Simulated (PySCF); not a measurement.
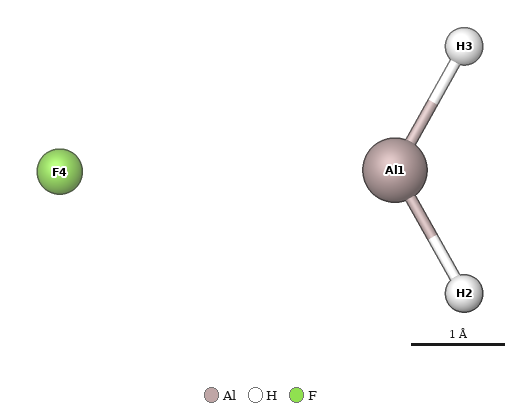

**Figure 1.** The structure (ball-and-stick view, seen on its broad side; atoms are numbered from 1 in the order of the input). Sticks mark near contacts.

# Single-point calculation, with input and output: AlH2F

System: AlH2F.
Method: CCSDTQ/STO-3G, RHF (PySCF 2.14.0).

A bond length was changed on purpose from its optimised value. The run did not end well.

### Output
```
converged SCF energy = -337.839025452795
_make_eris_incore_RCCSDTQ

WARN: A large `blksize` is being used, which may cause large memory consumption
      for storing contraction intermediates. If memory is sufficient, consider using
      `pyscf.cc.rccsdtq_highm.RCCSDTQ` instead.

RCCSDTQ not converged
E(RCCSDTQ) = -338.0988192239899   E_corr = -0.2597937711949149
E_corr(same-spin) = -0.00148830702767116
E_corr(oppo-spin) = -0.258305464167244
E = -338.0988192240 Eh
```

This output came from the following input.

### Input file (input.py)
```python
from pyscf import gto, cc

system = gto.Mole()
system.atom = 'geometry.xyz'
system.charge = 0
system.max_memory = 1860
system.basis = 'sto-3g'
system.verbose = 3
system.build()

mf = system.RHF()
mf.conv_tol = 1e-10
mf.kernel()
if not mf.converged:
    mf = mf.newton().run(mf.mo_coeff, mf.mo_occ)

mycc = cc.CCSDTQ(mf, frozen=6)
mycc.kernel()
etot = mycc.e_tot
print('E = %.10f Eh' % etot)
```

### File geometry.xyz
```
4
AlFH2
Al     1.036122     1.720215    -0.003212
H      2.563432     1.669665     0.009928
H      0.277532     3.046355    -0.023572
F     -0.827520    -1.373630     0.004400
```

Launch command:
```bash
OMP_NUM_THREADS=1 python input.py
```

### What the run reported

| quantity | value |
| --- | --- |
| outcome | not converged |
| total energy | −338.098819 hartree |
| SCF energy | −337.839025 hartree |
| correlation energy | −0.259794 hartree |
| basis functions | 16 |
| T1 diagnostic | 0.107 |
| HOMO of the SCF reference | −1.87 eV |
| LUMO of the SCF reference | 3.23 eV |
| hardware | 1 thread of AMD EPYC (Zen 3), 64 GiB of memory available, shared host |
| wall time | 15 s |
| peak memory | 0.12 GiB |

The run did not converge. Its last values are not results. The record of the run, not the program, notes: large T1 diagnostic.
